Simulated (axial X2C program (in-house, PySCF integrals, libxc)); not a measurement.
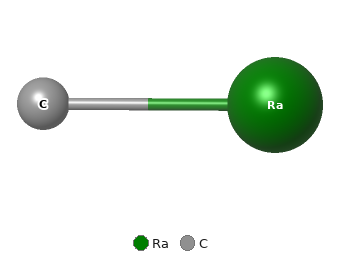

The molecule at the reference distance of 2.491 Å.

# Relativistic diatomic calculation for RaC⁺

- system: RaC⁺, single determinant with M_S = 3/2 and |Λ| = 0.
- method: BHandHLYP, spin-free X2C-1e, Ra dyall-cv3z, C dyall-v3z (cores contracted) (axial X2C program (in-house, PySCF integrals, libxc))

Input file:
```
{"zs": [88, 6], "q": 1, "bas": ["dyall-cv3z", "dyall-v3z"], "levels": ["PBE0", "HF", "BHandHLYP"], "cc": true, "r0": 2.4, "thr": -2.0, "nmax": 90, "npts": 10, "nst": 2, "ntry": 6}
```

The line is the task of a batch: nuclear charges, charge, bases, the levels to run, a first guess of the distance and further settings. This report covers BHandHLYP without spin-orbit coupling. The log is that of the reference distance 2.491 Å.

Hardware: 1 thread of Arm Neoverse V2, 24 GiB of memory available, shared host.

The run was one of a batch that the task file lists, launched with:
```bash
python <driver script> task.json out
```

The program's output:
```
spin-free X2C-1e  BHandHLYP
basis functions 221  fitting functions 1194  grid points 5084
iter        total energy     max residual
   1     -25019.200201906     2.52e-01
   2     -25019.203248396     4.18e-03
   3     -25019.203414557     2.14e-02
   4     -25019.203474740     5.11e-04
   5     -25019.203475988     6.79e-04
   6     -25019.203476630     8.10e-05
   7     -25019.203476680     5.73e-05
   8     -25019.203476688     6.06e-06
converged
one-electron -34249.05223785  Coulomb 9570.41885999  exact exchange -223.02789979  xc functional -229.70822368  nuclear repulsion 112.16602463
```

The points of the curve:

| R (Å) | E (hartree) | dipole (D; origin at the first atom, positive when the second is positive) | highest filled (eV) | lowest empty (eV) |
| --- | --- | --- | --- | --- |
| 2.167 | −25019.175117 | −4.07 | −11.68 | −5.67 |
| 2.267 | −25019.190609 | −4.56 | −11.62 | −5.75 |
| 2.341 | −25019.197757 | −4.92 | −11.54 | −5.82 |
| 2.416 | −25019.201852 | −5.29 | −11.45 | −5.89 |
| 2.491 | −25019.203477 | −5.64 | −11.22 | −5.96 |
| 2.578 | −25019.202921 | −6.04 | −10.96 | −6.04 |
| 2.665 | −25019.200349 | −6.43 | −10.72 | −6.12 |
| 2.777 | −25019.194930 | −6.89 | −10.45 | −6.23 |
| 2.914 | −25019.186267 | −7.37 | −10.17 | −6.35 |
| 3.114 | −25019.171947 | −7.79 | −9.93 | −6.51 |

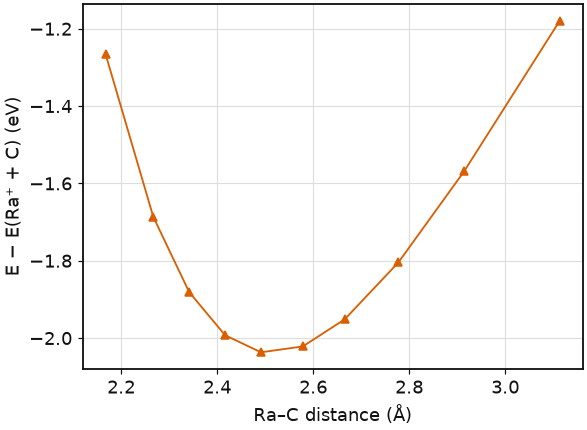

Energy at 10 bond lengths, for one set of occupations held fixed; the line joins the points. A polynomial of degree 6 through 9 points gives rₑ = 2.513 Å, ωₑ = 460.5 cm⁻¹, ωₑxₑ = 1.8 cm⁻¹ and Bₑ = 0.2342 cm⁻¹. The minimum lies 2.04 eV below Ra⁺ + C, each computed as one determinant at the same level.

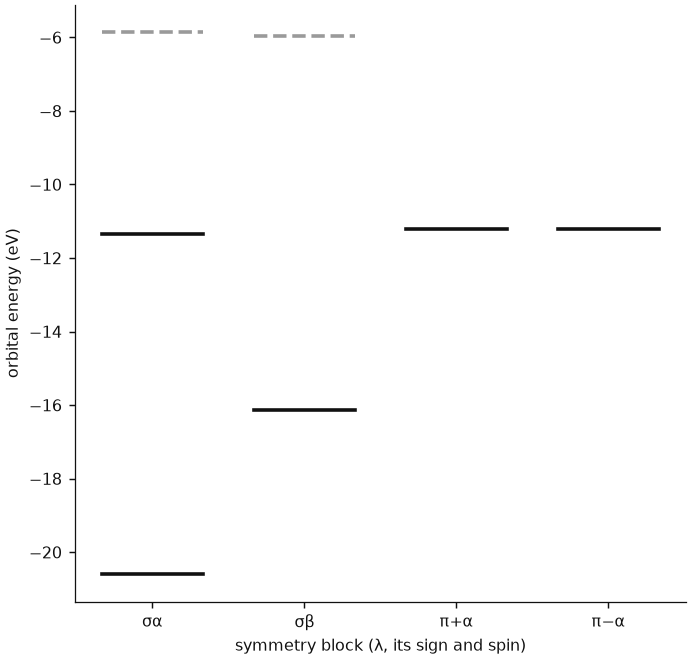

Orbital energies near the frontier at 2.49 Å, filled (solid) and empty (dashed); a label such as π−α means λ = −1 and α spin. The highest filled orbital (π−α; 81 % C p, 13 % Ra d) lies at −11.22 eV, the lowest empty one (σβ; 78 % Ra s, 10 % Ra p) at −5.96 eV.

Key numbers:

| quantity | value |
| --- | --- |
| outcome | converged |
| bond length rₑ | 2.513 Å |
| ωₑ | 460.5 cm⁻¹ |
| energy at the minimum | −25019.20356 hartree |
| depth below the fragments | 2.04 eV |
| largest ⟨S²⟩ along the curve | 3.75 |
| wall time | 8.2 s |
| peak memory | 0.9 GiB |
